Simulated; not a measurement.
# hBN bilayer (AA') in a perpendicular field, part 3 of 3

Aim: how the hBN bilayer (AA') screens a field along its normal, and what the field does to its bands. A positive field points along +c.

Plane-wave DFT, PBE-D3(BJ), built-in PAW.

So far, gap along the path (eV): step 3 (atoms held, field 0, start network) 4.48; step 8 (field 0.2 V/Å) 4.36; step 9 (field -0.2 V/Å) 4.36; step 10 (field 0.3 V/Å) 4.05; step 11 (field -0.3 V/Å) 4.05.

**12. Single point, field 0.4 V/Å**

Input file input.yaml:

```yaml
crystal:
  lattice:
    - [2.5078642818, 0.0, 0.0]
    - [-1.2539321409, 2.1718741773, 0.0]
    - [0.0, 0.0, 21.3479591703]
  atoms:
    - { symbol: "N", position: [0.6666666667, 0.3333333333, 0.4215859665] }
    - { symbol: B, position: [0.3333333333, 0.6666666667, 0.421655346] }
    - { symbol: "N", position: [0.3333333333, 0.6666666667, 0.5784140335] }
    - { symbol: B, position: [0.6666666667, 0.3333333333, 0.578344654] }
kpoints:
  mp_grid: { grid: [24, 24, 1] }
  band_path:
    path: [[0, 0, 0], [0.5, 0, 0], [0.33333333, 0.33333333, 0], [0, 0, 0]]
    npoints: 16
hamiltonian:
  xc: pbe
  dispersion: d3bj
scf:
  occupations: { method: fermi_dirac, width: 0.02585 }
  convergence: { dr2_threshold: 1.0e-10 }
efield:
  axis: 3
  dipole_correction: true
  ramp_position: 0.8847
  ramp_width: 0.2306
  amplitude: 0.4
output:
  write_potential: true
  write_density: true
  volumetric_format: npy
```

Launch:

```sh
$ dft run input.yaml --threads 2 --pin off --max-ram 4096MiB --backend cpu --events-out ev --progress --plain --runs-dir out
```

Numbers of over 12 decimals in the logs are rounded to 6 here.

The program printed:

```text
[...]
Crystal: 4 atoms, lattice volume = 116.277 Å³
Basis set: ecut = 420 eV, 2285 PW (Γ)
Bands: 12, of which v1, the nominal top of the filled ones, is band 8 counted from 1 (7 counted from 0)
Symmetry: 6 space group operations
k-points: 61 of 576 (time reversal used)
[...]
--- Band table (eV; the first three rows and the last of 61) ---
  k-point 0: bands = [... 4 lower, -4.1466, -4.1466, -3.6402, -3.6402, 1.3943, 2.3705, 3.2579, 4.2901]
  k-point 1: bands = [... 4 lower, -4.2911, -4.2135, -3.7847, -3.7070, 1.4501, 2.4275, 3.3145, 4.3447]
  k-point 2: bands = [... 4 lower, -4.7043, -4.4037, -4.1981, -3.8972, 1.6166, 2.5965, 3.4810, 4.5069]
  k-point 60: bands = [... 4 lower, -9.9657, -9.4592, -2.8321, -2.3297, 1.8924, 2.3993, 8.8468, 10.5049]
[key lines of the parts left out:]
SCF converged after 12 iterations
Free energy (F): -1085.266751 eV
Fermi energy:    -0.460392 eV
Dipole field:    D = 0.078023 V/Å  (p = 0.050137 e·Å, saw-weighted, corrected)
```

Run time: 18 s. Hardware: 2 threads of Arm Neoverse N1, shared host; peak memory 0.4 GiB; 35 s of CPU time.

The dipole is 0.0501 e·Å, and the gap 3.724 eV.

**13. Single point, field -0.4 V/Å**

Edit input.yaml of step 12 so:

```diff
@@ -26,3 +26,3 @@
   ramp_width: 0.2306
-  amplitude: 0.4
+  amplitude: -0.4
 output:
```

The program printed:

```text
[...]
Crystal: 4 atoms, lattice volume = 116.277 Å³
Basis set: ecut = 420 eV, 2285 PW (Γ)
Bands: 12, of which v1, the nominal top of the filled ones, is band 8 counted from 1 (7 counted from 0)
Symmetry: 6 space group operations
k-points: 61 of 576 (time reversal used)
[...]
--- Band table (eV; the first three rows and the last of 61) ---
  k-point 0: bands = [... 4 lower, -4.1466, -4.1466, -3.6402, -3.6402, 1.3943, 2.3705, 3.2579, 4.2901]
  k-point 1: bands = [... 4 lower, -4.2911, -4.2135, -3.7847, -3.7070, 1.4501, 2.4275, 3.3145, 4.3447]
  k-point 2: bands = [... 4 lower, -4.7043, -4.4037, -4.1981, -3.8972, 1.6166, 2.5965, 3.4810, 4.5069]
  k-point 60: bands = [... 4 lower, -9.9657, -9.4592, -2.8321, -2.3297, 1.8924, 2.3993, 8.8468, 10.5049]
[key lines of the parts left out:]
SCF converged after 12 iterations
Free energy (F): -1085.266751 eV
Fermi energy:    -0.460393 eV
Dipole field:    D = -0.078023 V/Å  (p = -0.050137 e·Å, saw-weighted, corrected)
```

The job ended after 18 s (2 threads; peak memory 0.4 GiB; 35 s of CPU time).

The dipole is -0.0501 e·Å, and the gap 3.724 eV.

**14. Response, atoms held**

This step: plane-wave DFT, PBE-D3(BJ), built-in PAW; response to a field along the normal, atoms held.

The dipoles give the slope, and the difference of two potentials shows where the field is screened.

Numbers from this step:

- equivalent conductor thickness p/(ε₀AE): 4.161 Å
- distance between the outer atoms: 3.348 Å

The dipole of the cell by applied field:

| applied field (V/Å) | dipole of the cell (e·Å) |
| --- | --- |
| -0.400 | -0.0501 |
| -0.300 | -0.0376 |
| -0.200 | -0.0251 |
| -0.100 | -0.0125 |
| -0.050 | -0.00626 |
| 0.000 | -3.4e-7 |
| 0.050 | 0.00626 |
| 0.100 | 0.0125 |
| 0.200 | 0.0251 |
| 0.300 | 0.0376 |
| 0.400 | 0.0501 |

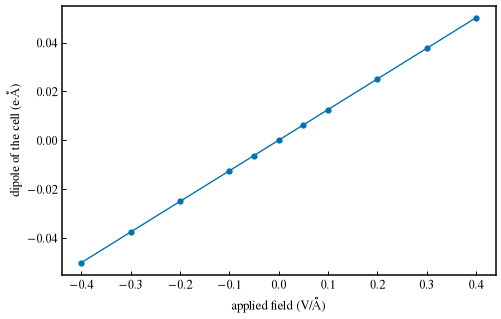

Dipole of the cell, plotted against applied field.

Local field over the applied field, running mean. From the potentials at -0.05 and 0.05 V/Å; running mean over 2.8 Å. The local field over applied field by z:

| z (Å) | local field over applied field |
| --- | --- |
| 5 | 0.998 |
| 6 | 0.975 |
| 7 | 0.813 |
| 8 | 0.507 |
| 9 | 0.328 |
| 10 | 0.402 |
| 11 | 0.426 |
| 12 | 0.333 |
| 13 | 0.412 |
| 14 | 0.708 |
| 15 | 0.945 |
| 16 | 0.995 |
| 17 | 1.000 |

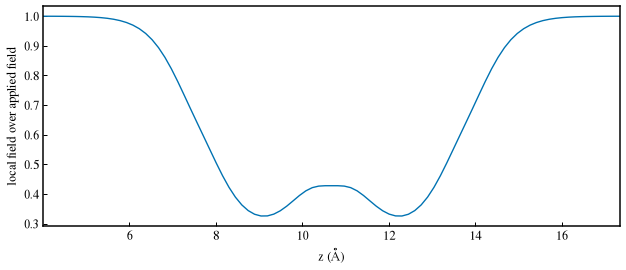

Local field over applied field against z.

The induced electron density oscillates, so the rows of the table below give means over windows of 1 Å about each position, cut where the curve ends. Its maxima inside the range that stand out by 2 % of the span (Å: e/Å³ per V/Å): 8.2: 0.00434, 9.2: 6.9e-4, 11.6: 0.00392, 12.5: 6.3e-4. Its minima: 8.9: -6.3e-4, 9.8: -0.00392, 12.2: -6.9e-4, 13.2: -0.00434.

Electrons, planar mean, per unit field. Induced electron density against z; means over each step:

| z (Å) | induced electron density (e/Å³ per V/Å) |
| --- | --- |
| 5 | 6.5e-6 |
| 6 | 1.0e-4 |
| 7 | 0.00102 |
| 8 | 0.00352 |
| 9 | 3.1e-5 |
| 10 | -0.00296 |
| 11 | 0.00182 |
| 12 | 0.00130 |
| 13 | -0.00265 |
| 14 | -0.00193 |
| 15 | -2.4e-4 |
| 16 | -1.8e-5 |
| 17 | -1.1e-6 |

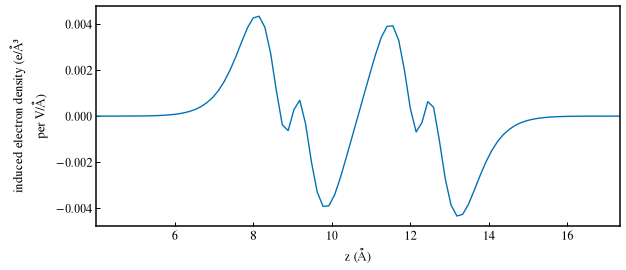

Induced electron density against z.

The smaller of the gaps on the path and on the k-mesh, counted as 0 under 0.03 eV; in a wide-gap layer a fall can come from a state in the tilted vacuum. The gap by applied field:

```csv
applied field (V/Å),gap (eV)
-0.400,3.72
-0.300,4.05
-0.200,4.36
-0.100,4.44
-0.050,4.47
0.000,4.48
0.050,4.47
0.100,4.44
0.200,4.36
0.300,4.05
0.400,3.72
```

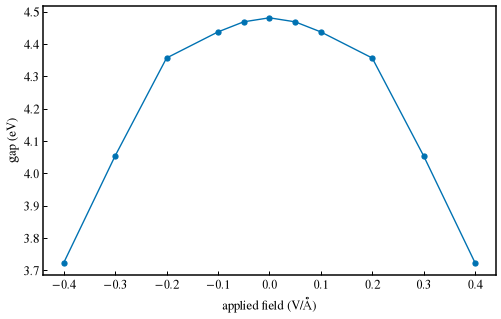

Gap against applied field.

By hand: between -0.05 and 0.05 V/Å the dipole changes by 0.01252 e·Å, a slope of 0.1252 e·Å²/V. A perfect conductor of thickness t has p = ε₀AEt, so t = 180.95 × 0.1252 / 5.447 = 4.16 Å (e/ε₀ = 180.95 V·Å, A in Å²).

The induced dipole is that of a conductor 4.16 Å thick.

**15. What came out**

```
gap without field                          : 4.48 eV
ionisation energy, upper face              : 5.84 eV
electron affinity, upper face              : 1.36 eV
equivalent conductor thickness, atoms held : 4.16 Å
```

What this shows: The induced dipole equals that of a perfect conductor 4.16 Å thick, while the outer atoms lie 3.35 Å apart; an out-of-plane ε follows only once a thickness t is chosen, by 1 − 1/ε = 4.16 Å / t. The gap goes from 4.48 eV to 3.72 eV at -0.4 V/Å. In a field the lowest empty level of a wide-gap layer can be a state in the vacuum, whose place depends on the cell. With the field reversed the gap is 3.72 eV at 0.4 V/Å. Semilocal functionals give gaps that are too small, and excitons are not included.

[Logs are printed without paths, hosts, clocks, repeated set-up lines and the standing remarks that a program may print on its own settings, such as how far it seeks lower states.]

[Hosts, paths, dates, database ids (printed as entryN), source tags and the programs' standing remarks are cut or masked in the printed files.]

[Maps of the electrostatic potential energy from the program leave out the sawtooth potential of an applied field or a dipole correction, so their vacuum need not be flat; planar profiles and work functions include it.]
